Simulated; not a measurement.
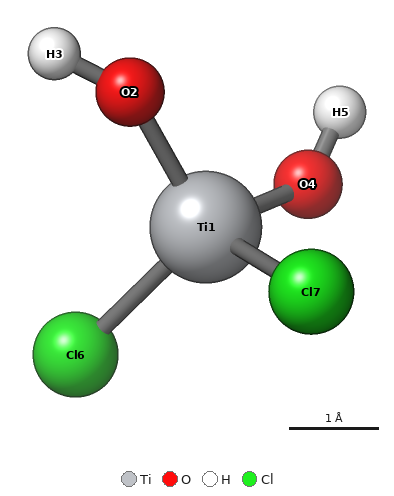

The structure as given in the input (ball-and-stick view, seen at a tilt; atoms are numbered from 1 in the order of the input). Sticks mark near contacts.

Run report: TiH2Cl2O2, molecular dynamics (part 1 of 3)

TiH2Cl2O2, computed with RKS B3LYP/def2-SVP.

It belongs to a series of runs on one base structure; here: dynamics from the last frame of an earlier run. Figures and captions count atoms from 1; the log counts them from 0 in places.

Input file
```yaml
crystal:
  periodic: [false, false, false]
  atoms:
    - { symbol: Ti, position_ang: [-0.198916, -0.161625, -0.138267] }
    - { symbol: O, position_ang: [-0.142203, -0.307527, 1.715099] }
    - { symbol: H, position_ang: [-0.232881, 0.217307, 2.510127] }
    - { symbol: O, position_ang: [1.523667, -0.330763, -0.819303] }
    - { symbol: H, position_ang: [2.44806, -0.544683, -0.519291] }
    - { symbol: Cl, position_ang: [-0.922896, 1.857051, -0.769568] }
    - { symbol: Cl, position_ang: [-1.305827, -1.813052, -0.828174] }
basis:
  gaussian: { orbitals: def2-SVP }
hamiltonian:
  xc: b3lyp
md:
  timestep: 0.5
  n_steps: 166
  ensemble: nve
  temperature: 200.0
  initial_velocities: maxwell_boltzmann
  seed: 367960
```

Run on 4 threads of Arm Neoverse V2, 24 GiB of memory available, shared host.

Command:
```bash
dft run input.yaml --threads 4 --pin off --max-ram 5120MiB --backend cpu --events-out ev --progress --plain --runs-dir out
```

Output
```
Engine: dft, aarch64-unknown-linux-gnu
Functional definition: B3LYP
  parameter a0 = 0.2
  parameter ax = 0.72
  parameter ac = 0.81
  exchange = (1 - a0 - ax)*slater_x + ax*b88_x + a0*exact_x
  correlation = (1 - ac)*vwn_rpa_c + ac*lyp_c
1131 factors; integrals over basis functions are off by at most 2.1e-4 eV
mean field evaluation 1: about -52267.6884 eV, gradient 8.2e1 eV
mean field evaluation 2: about -51775.3937 eV, gradient 4.5e2 eV
mean field evaluation 4: about -52276.1023 eV, gradient 4.6e1 eV
mean field evaluation 8: about -52280.7067 eV, gradient 5.9e-1 eV
mean field evaluation 16: about -52280.7347 eV, gradient 5.6e-4 eV
mean field -52280.73474868 eV, -1921.2815648593 hartree, gradient 2.6e-5 eV, S^2 0.000000; 0 other end points of the search recorded, 0 dependent functions left out
the calculation of the forces begins
reference -52280.73510801 eV, -1921.2815780642 hartree; 37, 37 occupied and 68, 68 virtual orbitals, 1131 factors
md step     0: t =     0.00 fs  T =   200.0 K  F+E_penalty+E_count = -52280.73474868 eV  E_kin = 0.129260 eV  conserved = -52280.60548868 eV  (32 SCF iters)
these checks for a lower state are left out or cut short: starts, cluster_reference, orbital_swaps, neighbouring_geometries, increment
1131 factors; integrals over basis functions are off by at most 2.1e-4 eV
mean field -52280.73922945 eV, -1921.2817295246 hartree, gradient 2.0e-5 eV, S^2 0.000000; 0 other end points of the search recorded, 0 dependent functions left out
the calculation of the forces begins
reference -52280.73958873 eV, -1921.2817427277 hartree; 37, 37 occupied and 68, 68 virtual orbitals, 1131 factors
md step     1: t =     0.50 fs  T =   206.8 K  F+E_penalty+E_count = -52280.73922945 eV  E_kin = 0.133646 eV  conserved = -52280.60558372 eV  (37 SCF iters)
[... from here on the SCF iterations and repeated set-up lines of each step are left out, up to the last step ...]
md step     2: t =     1.00 fs  T =   220.3 K  F+E_penalty+E_count = -52280.74807020 eV  E_kin = 0.142362 eV  conserved = -52280.60570855 eV  (37 SCF iters)
md step     3: t =     1.50 fs  T =   237.4 K  F+E_penalty+E_count = -52280.75926613 eV  E_kin = 0.153435 eV  conserved = -52280.60583124 eV  (37 SCF iters)
md step     4: t =     2.00 fs  T =   255.2 K  F+E_penalty+E_count = -52280.77086685 eV  E_kin = 0.164950 eV  conserved = -52280.60591652 eV  (37 SCF iters)
md step     5: t =     2.50 fs  T =   271.8 K  F+E_penalty+E_count = -52280.78157438 eV  E_kin = 0.175653 eV  conserved = -52280.60592090 eV  (37 SCF iters)
md step     6: t =     3.00 fs  T =   287.2 K  F+E_penalty+E_count = -52280.79140474 eV  E_kin = 0.185587 eV  conserved = -52280.60581801 eV  (37 SCF iters)
md step     7: t =     3.50 fs  T =   303.9 K  F+E_penalty+E_count = -52280.80202208 eV  E_kin = 0.196379 eV  conserved = -52280.60564330 eV  (37 SCF iters)
md step     8: t =     4.00 fs  T =   325.9 K  F+E_penalty+E_count = -52280.81611851 eV  E_kin = 0.210611 eV  conserved = -52280.60550794 eV  (37 SCF iters)
md step     9: t =     4.50 fs  T =   356.1 K  F+E_penalty+E_count = -52280.83571303 eV  E_kin = 0.230180 eV  conserved = -52280.60553346 eV  (37 SCF iters)
md step    10: t =     5.00 fs  T =   394.0 K  F+E_penalty+E_count = -52280.86037516 eV  E_kin = 0.254634 eV  conserved = -52280.60574105 eV  (37 SCF iters)
md step    11: t =     5.50 fs  T =   434.7 K  F+E_penalty+E_count = -52280.88695723 eV  E_kin = 0.280946 eV  conserved = -52280.60601160 eV  (37 SCF iters)
md step    12: t =     6.00 fs  T =   472.2 K  F+E_penalty+E_count = -52280.91136897 eV  E_kin = 0.305192 eV  conserved = -52280.60617721 eV  (36 SCF iters)
md step    13: t =     6.50 fs  T =   502.7 K  F+E_penalty+E_count = -52280.93106699 eV  E_kin = 0.324911 eV  conserved = -52280.60615635 eV  (37 SCF iters)
md step    14: t =     7.00 fs  T =   526.5 K  F+E_penalty+E_count = -52280.94629830 eV  E_kin = 0.340296 eV  conserved = -52280.60600267 eV  (37 SCF iters)
md step    15: t =     7.50 fs  T =   547.0 K  F+E_penalty+E_count = -52280.95935347 eV  E_kin = 0.353513 eV  conserved = -52280.60583997 eV  (37 SCF iters)
md step    16: t =     8.00 fs  T =   567.8 K  F+E_penalty+E_count = -52280.97273198 eV  E_kin = 0.366968 eV  conserved = -52280.60576367 eV  (37 SCF iters)
md step    17: t =     8.50 fs  T =   590.8 K  F+E_penalty+E_count = -52280.98766211 eV  E_kin = 0.381866 eV  conserved = -52280.60579612 eV  (32 SCF iters)
md step    18: t =     9.00 fs  T =   615.5 K  F+E_penalty+E_count = -52281.00369676 eV  E_kin = 0.397792 eV  conserved = -52280.60590518 eV  (37 SCF iters)
md step    19: t =     9.50 fs  T =   639.2 K  F+E_penalty+E_count = -52281.01914552 eV  E_kin = 0.413097 eV  conserved = -52280.60604874 eV  (36 SCF iters)
md step    20: t =    10.00 fs  T =   658.4 K  F+E_penalty+E_count = -52281.03173676 eV  E_kin = 0.425544 eV  conserved = -52280.60619275 eV  (36 SCF iters)
md step    21: t =    10.50 fs  T =   669.8 K  F+E_penalty+E_count = -52281.03921608 eV  E_kin = 0.432916 eV  conserved = -52280.60630006 eV  (36 SCF iters)
md step    22: t =    11.00 fs  T =   671.0 K  F+E_penalty+E_count = -52281.03997377 eV  E_kin = 0.433649 eV  conserved = -52280.60632438 eV  (36 SCF iters)
md step    23: t =    11.50 fs  T =   661.5 K  F+E_penalty+E_count = -52281.03376546 eV  E_kin = 0.427535 eV  conserved = -52280.60623023 eV  (36 SCF iters)
md step    24: t =    12.00 fs  T =   643.9 K  F+E_penalty+E_count = -52281.02219126 eV  E_kin = 0.416151 eV  conserved = -52280.60603979 eV  (35 SCF iters)
md step    25: t =    12.50 fs  T =   622.6 K  F+E_penalty+E_count = -52281.00826295 eV  E_kin = 0.402405 eV  conserved = -52280.60585833 eV  (36 SCF iters)
md step    26: t =    13.00 fs  T =   601.8 K  F+E_penalty+E_count = -52280.99477052 eV  E_kin = 0.388951 eV  conserved = -52280.60581956 eV  (36 SCF iters)
md step    27: t =    13.50 fs  T =   582.3 K  F+E_penalty+E_count = -52280.98231911 eV  E_kin = 0.376352 eV  conserved = -52280.60596665 eV  (35 SCF iters)
md step    28: t =    14.00 fs  T =   560.9 K  F+E_penalty+E_count = -52280.96873155 eV  E_kin = 0.362538 eV  conserved = -52280.60619327 eV  (36 SCF iters)
md step    29: t =    14.50 fs  T =   532.7 K  F+E_penalty+E_count = -52280.95063796 eV  E_kin = 0.344315 eV  conserved = -52280.60632304 eV  (36 SCF iters)
md step    30: t =    15.00 fs  T =   494.9 K  F+E_penalty+E_count = -52280.92608532 eV  E_kin = 0.319829 eV  conserved = -52280.60625625 eV  (36 SCF iters)
md step    31: t =    15.50 fs  T =   448.7 K  F+E_penalty+E_count = -52280.89604944 eV  E_kin = 0.290013 eV  conserved = -52280.60603654 eV  (36 SCF iters)
md step    32: t =    16.00 fs  T =   399.3 K  F+E_penalty+E_count = -52280.86384454 eV  E_kin = 0.258053 eV  conserved = -52280.60579201 eV  (35 SCF iters)
md step    33: t =    16.50 fs  T =   352.2 K  F+E_penalty+E_count = -52280.83323676 eV  E_kin = 0.227607 eV  conserved = -52280.60562937 eV  (34 SCF iters)
md step    34: t =    17.00 fs  T =   311.3 K  F+E_penalty+E_count = -52280.80680043 eV  E_kin = 0.201221 eV  conserved = -52280.60557951 eV  (35 SCF iters)
md step    35: t =    17.50 fs  T =   278.1 K  F+E_penalty+E_count = -52280.78537684 eV  E_kin = 0.179762 eV  conserved = -52280.60561500 eV  (33 SCF iters)
md step    36: t =    18.00 fs  T =   251.8 K  F+E_penalty+E_count = -52280.76843651 eV  E_kin = 0.162742 eV  conserved = -52280.60569469 eV  (35 SCF iters)
md step    37: t =    18.50 fs  T =   230.4 K  F+E_penalty+E_count = -52280.75471519 eV  E_kin = 0.148930 eV  conserved = -52280.60578566 eV  (36 SCF iters)
md step    38: t =    19.00 fs  T =   211.9 K  F+E_penalty+E_count = -52280.74278798 eV  E_kin = 0.136935 eV  conserved = -52280.60585332 eV  (36 SCF iters)
md step    39: t =    19.50 fs  T =   194.7 K  F+E_penalty+E_count = -52280.73166819 eV  E_kin = 0.125816 eV  conserved = -52280.60585171 eV  (35 SCF iters)
md step    40: t =    20.00 fs  T =   179.1 K  F+E_penalty+E_count = -52280.72151898 eV  E_kin = 0.115775 eV  conserved = -52280.60574434 eV  (36 SCF iters)
md step    41: t =    20.50 fs  T =   168.0 K  F+E_penalty+E_count = -52280.71414311 eV  E_kin = 0.108591 eV  conserved = -52280.60555249 eV  (36 SCF iters)
md step    42: t =    21.00 fs  T =   165.8 K  F+E_penalty+E_count = -52280.71255920 eV  E_kin = 0.107177 eV  conserved = -52280.60538267 eV  (35 SCF iters)
md step    43: t =    21.50 fs  T =   176.4 K  F+E_penalty+E_count = -52280.71934793 eV  E_kin = 0.113978 eV  conserved = -52280.60537035 eV  (28 SCF iters)
md step    44: t =    22.00 fs  T =   199.7 K  F+E_penalty+E_count = -52280.73465216 eV  E_kin = 0.129092 eV  conserved = -52280.60555984 eV  (36 SCF iters)
md step    45: t =    22.50 fs  T =   231.7 K  F+E_penalty+E_count = -52280.75556300 eV  E_kin = 0.149720 eV  conserved = -52280.60584297 eV  (35 SCF iters)
md step    46: t =    23.00 fs  T =   265.7 K  F+E_penalty+E_count = -52280.77773572 eV  E_kin = 0.171694 eV  conserved = -52280.60604164 eV  (36 SCF iters)
md step    47: t =    23.50 fs  T =   297.0 K  F+E_penalty+E_count = -52280.79803032 eV  E_kin = 0.191974 eV  conserved = -52280.60605658 eV  (36 SCF iters)
md step    48: t =    24.00 fs  T =   325.1 K  F+E_penalty+E_count = -52280.81603164 eV  E_kin = 0.210101 eV  conserved = -52280.60593091 eV  (36 SCF iters)
md step    49: t =    24.50 fs  T =   352.3 K  F+E_penalty+E_count = -52280.83348347 eV  E_kin = 0.227697 eV  conserved = -52280.60578683 eV  (36 SCF iters)
md step    50: t =    25.00 fs  T =   381.8 K  F+E_penalty+E_count = -52280.85250181 eV  E_kin = 0.246781 eV  conserved = -52280.60572080 eV  (36 SCF iters)
md step    51: t =    25.50 fs  T =   415.2 K  F+E_penalty+E_count = -52280.87409054 eV  E_kin = 0.268336 eV  conserved = -52280.60575454 eV  (36 SCF iters)
md step    52: t =    26.00 fs  T =   451.6 K  F+E_penalty+E_count = -52280.89773435 eV  E_kin = 0.291876 eV  conserved = -52280.60585791 eV  (36 SCF iters)
md step    53: t =    26.50 fs  T =   488.6 K  F+E_penalty+E_count = -52280.92179947 eV  E_kin = 0.315806 eV  conserved = -52280.60599300 eV  (36 SCF iters)
md step    54: t =    27.00 fs  T =   523.0 K  F+E_penalty+E_count = -52280.94412178 eV  E_kin = 0.337991 eV  conserved = -52280.60613126 eV  (31 SCF iters)
md step    55: t =    27.50 fs  T =   551.2 K  F+E_penalty+E_count = -52280.96250583 eV  E_kin = 0.356264 eV  conserved = -52280.60624192 eV  (36 SCF iters)
md step    56: t =    28.00 fs  T =   570.9 K  F+E_penalty+E_count = -52280.97526252 eV  E_kin = 0.368983 eV  conserved = -52280.60627962 eV  (35 SCF iters)
md step    57: t =    28.50 fs  T =   581.3 K  F+E_penalty+E_count = -52280.98190482 eV  E_kin = 0.375700 eV  conserved = -52280.60620503 eV  (36 SCF iters)
md step    58: t =    29.00 fs  T =   584.3 K  F+E_penalty+E_count = -52280.98368913 eV  E_kin = 0.377659 eV  conserved = -52280.60603028 eV  (36 SCF iters)
md step    59: t =    29.50 fs  T =   584.1 K  F+E_penalty+E_count = -52280.98333520 eV  E_kin = 0.377485 eV  conserved = -52280.60585018 eV  (36 SCF iters)
md step    60: t =    30.00 fs  T =   584.5 K  F+E_penalty+E_count = -52280.98355189 eV  E_kin = 0.377758 eV  conserved = -52280.60579417 eV  (36 SCF iters)
md step    61: t =    30.50 fs  T =   586.7 K  F+E_penalty+E_count = -52280.98511370 eV  E_kin = 0.379197 eV  conserved = -52280.60591690 eV  (36 SCF iters)
md step    62: t =    31.00 fs  T =   587.9 K  F+E_penalty+E_count = -52280.98609379 eV  E_kin = 0.379962 eV  conserved = -52280.60613172 eV  (36 SCF iters)
md step    63: t =    31.50 fs  T =   583.2 K  F+E_penalty+E_count = -52280.98317192 eV  E_kin = 0.376897 eV  conserved = -52280.60627470 eV  (36 SCF iters)
md step    64: t =    32.00 fs  T =   569.1 K  F+E_penalty+E_count = -52280.97405037 eV  E_kin = 0.367803 eV  conserved = -52280.60624688 eV  (36 SCF iters)
md step    65: t =    32.50 fs  T =   546.0 K  F+E_penalty+E_count = -52280.95897564 eV  E_kin = 0.352897 eV  conserved = -52280.60607863 eV  (36 SCF iters)
md step    66: t =    33.00 fs  T =   517.5 K  F+E_penalty+E_count = -52280.94035963 eV  E_kin = 0.334479 eV  conserved = -52280.60588015 eV  (36 SCF iters)
md step    67: t =    33.50 fs  T =   488.1 K  F+E_penalty+E_count = -52280.92118200 eV  E_kin = 0.315438 eV  conserved = -52280.60574377 eV  (36 SCF iters)
md step    68: t =    34.00 fs  T =   460.9 K  F+E_penalty+E_count = -52280.90356798 eV  E_kin = 0.297870 eV  conserved = -52280.60569768 eV  (36 SCF iters)
md step    69: t =    34.50 fs  T =   437.2 K  F+E_penalty+E_count = -52280.88829224 eV  E_kin = 0.282571 eV  conserved = -52280.60572108 eV  (36 SCF iters)
md step    70: t =    35.00 fs  T =   416.6 K  F+E_penalty+E_count = -52280.87502275 eV  E_kin = 0.269237 eV  conserved = -52280.60578570 eV  (36 SCF iters)
md step    71: t =    35.50 fs  T =   397.5 K  F+E_penalty+E_count = -52280.86275123 eV  E_kin = 0.256881 eV  conserved = -52280.60587044 eV  (36 SCF iters)
md step    72: t =    36.00 fs  T =   377.9 K  F+E_penalty+E_count = -52280.85016610 eV  E_kin = 0.244216 eV  conserved = -52280.60594991 eV  (32 SCF iters)
md step    73: t =    36.50 fs  T =   356.1 K  F+E_penalty+E_count = -52280.83609914 eV  E_kin = 0.230118 eV  conserved = -52280.60598158 eV  (36 SCF iters)
md step    74: t =    37.00 fs  T =   331.5 K  F+E_penalty+E_count = -52280.82019438 eV  E_kin = 0.214275 eV  conserved = -52280.60591912 eV  (36 SCF iters)
md step    75: t =    37.50 fs  T =   306.1 K  F+E_penalty+E_count = -52280.80356748 eV  E_kin = 0.197811 eV  conserved = -52280.60575647 eV  (36 SCF iters)
md step    76: t =    38.00 fs  T =   283.5 K  F+E_penalty+E_count = -52280.78881038 eV  E_kin = 0.183244 eV  conserved = -52280.60556626 eV  (36 SCF iters)
md step    77: t =    38.50 fs  T =   268.2 K  F+E_penalty+E_count = -52280.77883373 eV  E_kin = 0.173360 eV  conserved = -52280.60547396 eV  (36 SCF iters)
md step    78: t =    39.00 fs  T =   262.2 K  F+E_penalty+E_count = -52280.77499601 eV  E_kin = 0.169439 eV  conserved = -52280.60555749 eV  (36 SCF iters)
md step    79: t =    39.50 fs  T =   263.4 K  F+E_penalty+E_count = -52280.77598937 eV  E_kin = 0.170227 eV  conserved = -52280.60576265 eV  (36 SCF iters)
md step    80: t =    40.00 fs  T =   267.2 K  F+E_penalty+E_count = -52280.77865991 eV  E_kin = 0.172720 eV  conserved = -52280.60593990 eV  (36 SCF iters)
md step    81: t =    40.50 fs  T =   269.6 K  F+E_penalty+E_count = -52280.78022240 eV  E_kin = 0.174250 eV  conserved = -52280.60597262 eV  (36 SCF iters)
md step    82: t =    41.00 fs  T =   269.5 K  F+E_penalty+E_count = -52280.78002591 eV  E_kin = 0.174163 eV  conserved = -52280.60586273 eV  (36 SCF iters)
md step    83: t =    41.50 fs  T =   269.1 K  F+E_penalty+E_count = -52280.77959655 eV  E_kin = 0.173894 eV  conserved = -52280.60570285 eV  (36 SCF iters)
md step    84: t =    42.00 fs  T =   271.9 K  F+E_penalty+E_count = -52280.78131549 eV  E_kin = 0.175730 eV  conserved = -52280.60558590 eV  (36 SCF iters)
md step    85: t =    42.50 fs  T =   280.8 K  F+E_penalty+E_count = -52280.78701243 eV  E_kin = 0.181464 eV  conserved = -52280.60554886 eV  (36 SCF iters)
md step    86: t =    43.00 fs  T =   296.7 K  F+E_penalty+E_count = -52280.79733650 eV  E_kin = 0.191756 eV  conserved = -52280.60558075 eV  (36 SCF iters)
md step    87: t =    43.50 fs  T =   319.0 K  F+E_penalty+E_count = -52280.81185151 eV  E_kin = 0.206193 eV  conserved = -52280.60565868 eV  (36 SCF iters)
md step    88: t =    44.00 fs  T =   346.0 K  F+E_penalty+E_count = -52280.82936538 eV  E_kin = 0.223599 eV  conserved = -52280.60576604 eV  (36 SCF iters)
md step    89: t =    44.50 fs  T =   375.0 K  F+E_penalty+E_count = -52280.84822059 eV  E_kin = 0.242338 eV  conserved = -52280.60588286 eV  (36 SCF iters)
md step    90: t =    45.00 fs  T =   403.4 K  F+E_penalty+E_count = -52280.86665605 eV  E_kin = 0.260686 eV  conserved = -52280.60597016 eV  (33 SCF iters)
md step    91: t =    45.50 fs  T =   429.3 K  F+E_penalty+E_count = -52280.88343192 eV  E_kin = 0.277455 eV  conserved = -52280.60597643 eV  (37 SCF iters)
md step    92: t =    46.00 fs  T =   452.9 K  F+E_penalty+E_count = -52280.89858631 eV  E_kin = 0.292710 eV  conserved = -52280.60587676 eV  (37 SCF iters)
md step    93: t =    46.50 fs  T =   476.6 K  F+E_penalty+E_count = -52280.91373593 eV  E_kin = 0.308017 eV  conserved = -52280.60571887 eV  (37 SCF iters)
md step    94: t =    47.00 fs  T =   503.9 K  F+E_penalty+E_count = -52280.93128315 eV  E_kin = 0.325663 eV  conserved = -52280.60562024 eV  (37 SCF iters)
md step    95: t =    47.50 fs  T =   536.9 K  F+E_penalty+E_count = -52280.95265368 eV  E_kin = 0.346972 eV  conserved = -52280.60568189 eV  (36 SCF iters)
```

Cost: the B3LYP/def2-SVP dynamics run behind this (7 atoms in its input) needed 6 min on 4 threads of Arm Neoverse V2. The machine was shared, so the time is rough. The program was a development build.
